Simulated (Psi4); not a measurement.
# Excited-state calculation of CH3AlO

- system: CH3AlO, SMILES [CH3][Al]=[O]
- method: TDDFT (RPBE)/cc-pwCVDZ, RKS (Psi4 1.11)

The geometry comes from this level: PBE0-D4/def2-TZVP.

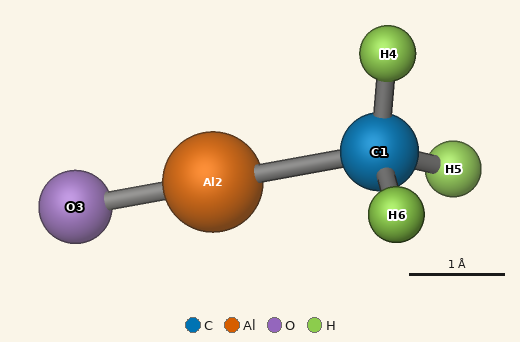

*The structure (ball-and-stick view, seen at a tilt; atoms are numbered from 1 in the order of the input). Sticks mark near contacts.*

Bond lengths as drawn: Al–C 1.93 Å, Al–O 1.60 Å and C–H 1.09 Å.

## Input (job.py)
```python
import psi4

psi4.set_memory(1600000000)
psi4.set_num_threads(1)
psi4.set_output_file('psi4.out', False)

with open('ch3alo.xyz') as f:
    atoms = ''.join(f.readlines()[2:])
geom = psi4.geometry('0 1\n' + atoms + '')

psi4.set_options({
    'basis': 'cc-pwCVDZ',
    'reference': 'rks',
    'save_jk': True,
    'ints_tolerance': 1e-10,
})

from psi4.driver.procrouting.response.scf_response import tdscf_excitations
e, wfn = psi4.energy('rpbe', molecule=geom, return_wfn=True)
states = tdscf_excitations(wfn, states=10, tda=False)
for k, s in enumerate(states, 1):
    print(f"root {k}: {s['EXCITATION ENERGY'] * 27.211386:.4f} eV  f = {s['OSCILLATOR STRENGTH (LEN)']:.4f}  {s['SYMMETRY']}")
print(f'total energy {e:.8f} hartree = {e * 27.211386:.5f} eV')
for k, v in sorted(psi4.core.scalar_variables().items()):
    print(f'{k:45s} {v:18.10f}')
```

## File ch3alo.xyz
```
6
CH3AlO
C     -0.412500     0.498200    -0.315400
Al     0.696700    -0.841400     0.532500
O      1.611700    -1.946300     1.232100
H      0.065200     1.479100    -0.263900
H     -1.383600     0.560900     0.180800
H     -0.577400     0.249400    -1.366100
```

Run as:
```bash
python job.py
```

## The program's output
```
Psi4 1.11 release

   => Loading Basis Set <=

    Name: CC-PWCVDZ
    Role: ORBITAL
    Keyword: BASIS

         ---------------------------------------------------------
                                   SCF
                              RKS Reference
                        1 Threads,   1525 MiB Core
         ---------------------------------------------------------

  ==> Geometry <==

    Molecular point group: c1
    Full point group: C1

    Geometry (in Angstrom), charge = 0, multiplicity = 1:

       Center              X                  Y                   Z               Mass
    ------------   -----------------  -----------------  -----------------  -----------------
         C           -1.062783685352     1.283501906255    -0.812463779301    12.000000000000
         AL           0.046416314648    -0.056098093745     0.035436220699    26.981538530000
         O            0.961416314648    -1.160998093745     0.735036220699    15.994914619570
         H           -0.585083685352     2.264401906255    -0.760963779301     1.007825032230
         H           -2.033883685352     1.346201906255    -0.316263779301     1.007825032230
         H           -1.227683685352     1.034701906255    -1.863163779301     1.007825032230

  Running in c1 symmetry.

  Rotational constants: A =      5.32716  B =      0.16349  C =      0.16349 [cm^-1]
  Rotational constants: A = 159704.10692  B =   4901.19186  C =   4901.18982 [MHz]
  Nuclear repulsion =   83.909553177892164

  Charge       = 0
  Multiplicity = 1
  Electrons    = 30
  Nalpha       = 15
  Nbeta        = 15

  ==> Algorithm <==

  SCF Algorithm Type is DF.
  DIIS enabled.
  MOM disabled.
  Fractional occupation disabled.
  Guess Type is SAD.
  Energy threshold   = 1.00e-06
  Density threshold  = 1.00e-06
  Integral threshold = 1.00e-10

  ==> Primary Basis <==

  Basis Set: CC-PWCVDZ
    Blend: CC-PWCVDZ
    Number of shells: 36
    Number of basis functions: 78
    Number of Cartesian functions: 82
    Spherical Harmonics?: true
    Max angular momentum: 2

  ==> DFT Potential <==

   => LibXC <=

    Version 7.1.2

   => Composite Functional: RPBE <=

    RPBE GGA Exchange-Correlation Functional

    Deriv               =              1
    GGA                 =           TRUE
    Meta                =          FALSE

    Exchange Hybrid     =          FALSE
    MP2 Hybrid          =          FALSE

   => Exchange Functionals <=

    1.0000    XC_GGA_X_RPBE

   => Correlation Functionals <=

    1.0000     XC_GGA_C_PBE

   => LibXC Density Thresholds  <==

    XC_GGA_C_PBE:  1.00E-12
    XC_GGA_X_RPBE:  1.00E-15

   => Molecular Quadrature <=

    Radial Scheme          =       TREUTLER
    Pruning Scheme         =           NONE
    Nuclear Scheme         =       TREUTLER

    Blocking Scheme        =         OCTREE
    BS radius alpha        =              1
    Pruning alpha          =              1
    Radial Points          =             75
    Spherical Points       =            302
    Total Points           =         130713
    Total Blocks           =           1047
    Max Points             =            256
    Max Functions          =             74
    Weights Tolerance      =       1.00E-15

   => Loading Basis Set <=

    Name: (CC-PWCVDZ AUX)
    Role: JKFIT
    Keyword: DF_BASIS_SCF

  ==> Integral Setup <==

  DFHelper Memory: AOs need 0.016 GiB; user supplied 0.891 GiB.
  SCF_SUBTYPE=INCORE selected. In-core MEM_DF algorithm will be used.
  Using in-core AOs.

  ==> MemDFJK: Density-Fitted J/K Matrices <==

    J tasked:                   Yes
    K tasked:                    No
    wK tasked:                   No
    Memory [MiB]:               912
    Algorithm:                 Core
    Schwarz Cutoff:           1E-10
    Mask sparsity (%):       4.1091
    Fitting Condition:        1E-10

   => Auxiliary Basis Set <=

  Basis Set: (CC-PWCVDZ AUX)
    Blend: CC-PVDZ-JKFIT
    Number of shells: 111
    Number of basis functions: 321
    Number of Cartesian functions: 367
    Spherical Harmonics?: true
    Max angular momentum: 3

  Cached 100.0% of DFT collocation blocks in 0.226 [GiB].

  Minimum eigenvalue in the overlap matrix is 1.0533663121E-02.
  Reciprocal condition number of the overlap matrix is 2.0225156200E-03.
    Using symmetric orthogonalization.

  ==> Pre-Iterations <==

  SCF Guess: Superposition of Atomic Densities via on-the-fly atomic UHF (no occupation information).

   -------------------------
    Irrep   Nso     Nmo
   -------------------------
     A         78      78
   -------------------------
    Total      78      78
   -------------------------

  ==> Iterations <==

                           Total Energy        Delta E     RMS |[F,P]|

   @DF-RKS iter SAD:  -356.83400287921182   -3.56834e+02   0.00000e+00
   @DF-RKS iter   1:  -356.83665160799262   -2.64873e-03   1.61930e-02 DIIS/ADIIS
   @DF-RKS iter   2:  -350.44916109297270    6.38749e+00   3.12144e-02 DIIS/ADIIS
   @DF-RKS iter   3:  -356.81046653781300   -6.36131e+00   1.39610e-02 DIIS/ADIIS
   @DF-RKS iter   4:  -357.47889490532435   -6.68428e-01   4.29608e-03 DIIS/ADIIS
   @DF-RKS iter   5:  -357.54480729064159   -6.59124e-02   1.22195e-03 DIIS/ADIIS
   @DF-RKS iter   6:  -357.54820335364184   -3.39606e-03   2.31129e-04 DIIS/ADIIS
   @DF-RKS iter   7:  -357.54833696194100   -1.33608e-04   8.73568e-05 DIIS
   @DF-RKS iter   8:  -357.54835594754741   -1.89856e-05   3.50547e-05 DIIS
   @DF-RKS iter   9:  -357.54835724901346   -1.30147e-06   2.87843e-05 DIIS
   @DF-RKS iter  10:  -357.54835936831580   -2.11930e-06   9.85945e-06 DIIS
   @DF-RKS iter  11:  -357.54835964536204   -2.77046e-07   6.97212e-07 DIIS
  Energy and wave function converged.

  ==> Post-Iterations <==

   Electrons on quadrature grid:
      Ntotal   =   30.0000046786 ; deviation = 4.679e-06

    Orbital Energies [Eh]
    ---------------------

    Doubly Occupied:

       1A    -55.400299     2A    -18.705479     3A     -9.927381
       4A     -3.934926     5A     -2.532497     6A     -2.532497
       7A     -2.524700     8A     -0.771822     9A     -0.655804
      10A     -0.390280    11A     -0.390261    12A     -0.336923
      13A     -0.243827    14A     -0.214680    15A     -0.214680

    Virtual:

      16A     -0.076082    17A     -0.035574    18A     -0.035573
      19A      0.042933    20A      0.075415    21A      0.075428
      22A      0.156757    23A      0.195256    24A      0.206122
      25A      0.206126    26A      0.243397    27A      0.243400
      28A      0.315906    29A      0.315908    30A      0.342471
      31A      0.485940    32A      0.485979    33A      0.529722
      34A      0.580610    35A      0.580632    36A      0.634112
      37A      0.787945    38A      0.956397    39A      0.966460
      40A      0.966476    41A      1.075583    42A      1.098303
      43A      1.098311    44A      1.322438    45A      1.448918
      46A      1.536830    47A      1.536849    48A      1.601217
      49A      1.601276    50A      1.801189    51A      1.869999
      52A      2.012800    53A      2.012802    54A      2.300355
      55A      2.340761    56A      2.340825    57A      2.367992
      58A      2.389155    59A      2.389165    60A      2.579360
      61A      2.579390    62A      2.681453    63A      2.681455
      64A      2.841146    65A      2.892133    66A      2.892134
      67A      2.954867    68A      2.954869    69A      3.401442
      70A      7.736066    71A     10.117743    72A     10.767718
      73A     10.767967    74A     12.796899    75A     17.603457
      76A     17.603458    77A     17.653632    78A     19.845668

    Final Occupation by Irrep:
              A
    DOCC [    15 ]
    NA   [    15 ]
    NB   [    15 ]

  @DF-RKS Final Energy:  -357.54835964536204

   => Energetics <=

    Nuclear Repulsion Energy =             83.9095531778921639
    One-Electron Energy =                -661.0770728321056140
    Two-Electron Energy =                 253.3948525266713432
    DFT Exchange-Correlation Energy =     -33.7756925178198770
    Empirical Dispersion Energy =           0.0000000000000000
    VV10 Nonlocal Energy =                  0.0000000000000000
    Total Energy =                       -357.5483596453620407

Computation Completed

Properties will be evaluated at   0.000000,   0.000000,   0.000000 [a0]

Properties computed using the SCF density matrix

 Multipole Moments:

 ------------------------------------------------------------------------------------
     Multipole            Electronic (a.u.)      Nuclear  (a.u.)        Total (a.u.)
 ------------------------------------------------------------------------------------

 L = 1.  Multiply by 2.5417464519 to convert [e a0] to [Debye]
 Dipole X            :          2.5092298           -3.6445458           -1.1353159
 Dipole Y            :         -3.0303750            4.4012802            1.3709052
 Dipole Z            :          1.9178341           -2.7858595           -0.8680255
 Magnitude           :                                                    1.9803514

 ------------------------------------------------------------------------------------

	total time  =          3 seconds =       0.05 minutes

******************************************************************************************
**********                               WARNING                                **********
**********       The names of excited state variables changed between 1.5       **********
**********     and 1.6. For a quick solution, remove the symmetry specifier     **********
**********   from the variable name. For full details, see 'Notes on Psivars'   **********
**********                        in the documentation.                         **********
******************************************************************************************

         ---------------------------------------------------------
                         TDSCF excitation energies
         ---------------------------------------------------------

  ==> Options <==

     Residual threshold  : 1.0000e-04
     Initial guess       : denominators
     Reference           : RHF
     Solver type         : RPA (Hamiltonian)

  ==> Requested Excitations <==

      10 singlet states with A symmetry

  ==> Seeking the lowest 10 singlet states with A symmetry

                        Generalized Hamiltonian Solver

  ==> Options <==

    Max number of iterations        = 60
    Eigenvector tolerance           = 1.0000e-04
    Max number of expansion vectors = 2000

  => Iterations <=
                              Max[D[value]]     Max[|R|]   # vectors
  HamiltonianSolver iter   1:   2.59751e-01  9.74480e-02     40
  HamiltonianSolver iter   2:   1.75600e-03  3.71893e-02     50
  HamiltonianSolver iter   3:   1.69211e-04  7.59005e-03     68
  HamiltonianSolver iter   4:   6.05499e-06  1.28259e-03     86
  HamiltonianSolver iter   5:   1.44283e-07  3.12171e-04    104
  HamiltonianSolver iter   6:   5.14454e-09  9.59595e-05    114      Converged

******************************************************************************************
**********                               WARNING                                **********
**********  Length-gauge rotatory strengths are **NOT** gauge-origin invariant  **********
******************************************************************************************

                                    Excitation Energy         Total Energy        Oscillator Strength             Rotatory Strength
     #   Sym: GS->ES (Trans)        au              eV              au          au (length)    au (velocity)    au (length)    au (velocity)
    ---- -------------------- --------------- --------------- --------------- --------------- --------------- --------------- ---------------
     1        A->A (1 A)       0.14570         3.96470        -357.40266       0.0425          0.0254         -0.0000         -0.0000
     2        A->A (1 A)       0.14570         3.96471        -357.40266       0.0425          0.0254          0.0000          0.0000
     3        A->A (1 A)       0.17910         4.87367        -357.36926       0.0000          0.0000         -0.0000         -0.0000
     4        A->A (1 A)       0.18011         4.90104        -357.36825       0.0357          0.0581          0.0000          0.0000
     5        A->A (1 A)       0.18345         4.99185        -357.36491       0.0001          0.0000          0.0000         -0.0000
     6        A->A (1 A)       0.18345         4.99186        -357.36491       0.0001          0.0000         -0.0000          0.0000
     7        A->A (1 A)       0.21351         5.80999        -357.33485       0.0048          0.0051         -0.0000          0.0000
     8        A->A (1 A)       0.21351         5.81000        -357.33485       0.0048          0.0051          0.0000         -0.0000
     9        A->A (1 A)       0.25939         7.05835        -357.28897       0.0097          0.0217         -0.0000         -0.0000
     10       A->A (1 A)       0.25939         7.05836        -357.28897       0.0097          0.0217          0.0000          0.0000

Contributing excitations and de-excitations
Only contributions with abs(coeff) > 1.00e-01 will be printed:

Excited State    1 (1 A):   0.14570 au   312.72 nm f = 0.0425
  Sums of squares: Xssq =  1.001463e+00; Yssq =  1.463335e-03; Xssq - Yssq =  1.000000e+00
     14a  ->  16a     0.212341 ( 4.509%)
     15a  ->  16a     0.974612 (94.987%)

Excited State    2 (1 A):   0.14570 au   312.72 nm f = 0.0425
  Sums of squares: Xssq =  1.001463e+00; Yssq =  1.463344e-03; Xssq - Yssq =  1.000000e+00
     14a  ->  16a     0.974612 (94.987%)
     15a  ->  16a    -0.212341 ( 4.509%)

Excited State    3 (1 A):   0.17910 au   254.40 nm f = 0.0000
  Sums of squares: Xssq =  1.000000e+00; Yssq =  9.229935e-08; Xssq - Yssq =  1.000000e+00
     14a  ->  18a    -0.706850 (49.964%)
     15a  ->  17a     0.706999 (49.985%)

Excited State    4 (1 A):   0.18011 au   252.98 nm f = 0.0357
  Sums of squares: Xssq =  1.001669e+00; Yssq =  1.669375e-03; Xssq - Yssq =  1.000000e+00
     13a  ->  16a    -0.869441 (75.593%)
     14a  ->  17a     0.344533 (11.870%)
     15a  ->  18a     0.344509 (11.869%)

Excited State    5 (1 A):   0.18345 au   248.37 nm f = 0.0001
  Sums of squares: Xssq =  1.000278e+00; Yssq =  2.776518e-04; Xssq - Yssq =  1.000000e+00
     14a  ->  17a    -0.702257 (49.316%)
     15a  ->  18a     0.702270 (49.318%)

Excited State    6 (1 A):   0.18345 au   248.37 nm f = 0.0001
  Sums of squares: Xssq =  1.000278e+00; Yssq =  2.776879e-04; Xssq - Yssq =  1.000000e+00
     14a  ->  18a    -0.702337 (49.328%)
     15a  ->  17a    -0.702190 (49.307%)

Excited State    7 (1 A):   0.21351 au   213.40 nm f = 0.0048
  Sums of squares: Xssq =  1.000577e+00; Yssq =  5.768708e-04; Xssq - Yssq =  1.000000e+00
     13a  ->  17a     0.997993 (99.599%)

Excited State    8 (1 A):   0.21351 au   213.40 nm f = 0.0048
  Sums of squares: Xssq =  1.000577e+00; Yssq =  5.768637e-04; Xssq - Yssq =  1.000000e+00
     13a  ->  18a    -0.997993 (99.599%)

Excited State    9 (1 A):   0.25939 au   175.66 nm f = 0.0097
  Sums of squares: Xssq =  1.000194e+00; Yssq =  1.942526e-04; Xssq - Yssq =  1.000000e+00
     15a  ->  19a    -0.992641 (98.534%)

Excited State   10 (1 A):   0.25939 au   175.66 nm f = 0.0097
  Sums of squares: Xssq =  1.000194e+00; Yssq =  1.942783e-04; Xssq - Yssq =  1.000000e+00
     14a  ->  19a     0.992641 (98.534%)

******************************************************************************************
**********                               WARNING                                **********
**********       The names of excited state variables changed between 1.5       **********
**********     and 1.6. For a quick solution, remove the symmetry specifier     **********
**********   from the variable name. For full details, see 'Notes on Psivars'   **********
**********                        in the documentation.                         **********
******************************************************************************************
```

## Standard output
```
root 1: 3.9647 eV  f = 0.0425  A
root 2: 3.9647 eV  f = 0.0425  A
root 3: 4.8737 eV  f = 0.0000  A
root 4: 4.9010 eV  f = 0.0357  A
root 5: 4.9918 eV  f = 0.0001  A
root 6: 4.9919 eV  f = 0.0001  A
root 7: 5.8100 eV  f = 0.0048  A
root 8: 5.8100 eV  f = 0.0048  A
root 9: 7.0584 eV  f = 0.0097  A
root 10: 7.0584 eV  f = 0.0097  A
total energy -357.54835965 hartree = -9729.38643 eV
CURRENT ENERGY                                   -357.5483596454
CURRENT REFERENCE ENERGY                         -357.5483596454
DD SOLVATION ENERGY                                 0.0000000000
DFT FUNCTIONAL TOTAL ENERGY                      -357.5483596454
DFT TOTAL ENERGY                                 -357.5483596454
DFT VV10 ENERGY                                     0.0000000000
DFT XC ENERGY                                     -33.7756925178
GRID ELECTRONS ALPHA                               15.0000023393
GRID ELECTRONS BETA                                15.0000023393
GRID ELECTRONS TOTAL                               30.0000046786
NUCLEAR REPULSION ENERGY                           83.9095531779
ONE-ELECTRON ENERGY                              -661.0770728321
PCM POLARIZATION ENERGY                             0.0000000000
PE ENERGY                                           0.0000000000
SCF ITERATION ENERGY                             -357.5483596454
SCF ITERATIONS                                     11.0000000000
SCF TOTAL ENERGY                                 -357.5483596454
TWO-ELECTRON ENERGY                               253.3948525267
XC GRID RADIAL POINTS                              75.0000000000
XC GRID SPHERICAL POINTS                          302.0000000000
XC GRID TOTAL POINTS                           130713.0000000000
```

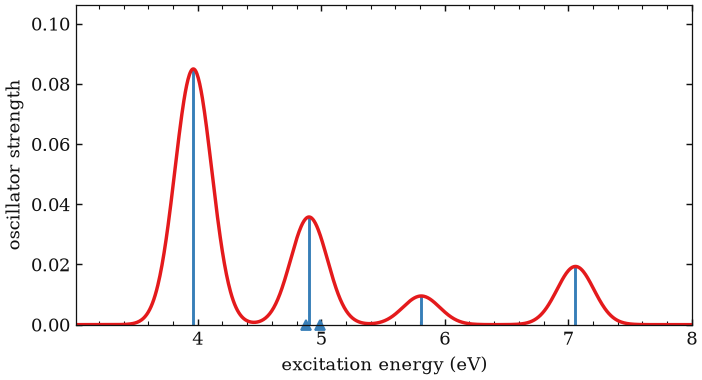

*Computed excitations as sticks (degenerate states added up, dark ones marked on the axis), with a Gaussian envelope of 0.35 eV full width at half maximum, scaled to the tallest.*

Of the 10 states the lowest lies at 3.96 eV (f = 0.042); the strongest line is at 3.96 eV, or 313 nm (f = 0.085, summed over 2 states that lie within 0.004 eV).

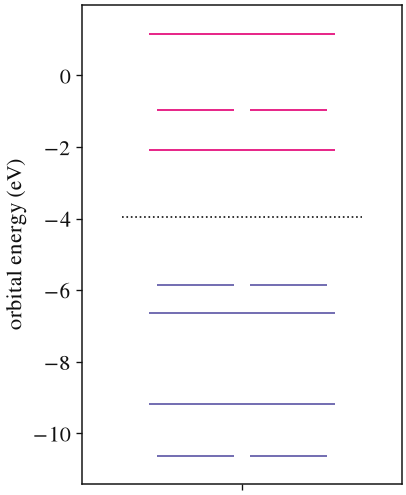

*Orbital energies near the frontier; the dotted line parts filled from empty levels, and levels within 0.02 eV of each other stand side by side.*

Highest filled −5.84 eV, lowest empty −2.07 eV, 3.77 eV apart.

## Summary

```json
{"quantity": "outcome", "value": "converged"}
{"quantity": "total energy", "value": "−357.548360 hartree"}
{"quantity": "basis functions", "value": "78"}
{"quantity": "HOMO", "value": "−5.84 eV"}
{"quantity": "LUMO", "value": "−2.07 eV"}
{"quantity": "dipole moment", "value": "5.03 D"}
{"quantity": "lowest excitation", "value": "3.96 eV"}
{"quantity": "hardware", "value": "1 thread of Intel Xeon (Sapphire Rapids), 16 GiB of memory available, shared host"}
{"quantity": "wall time", "value": "21 s"}
{"quantity": "peak memory", "value": "0.49 GiB"}
```

Settings noted for this run: ints_tolerance set to 1e-10.
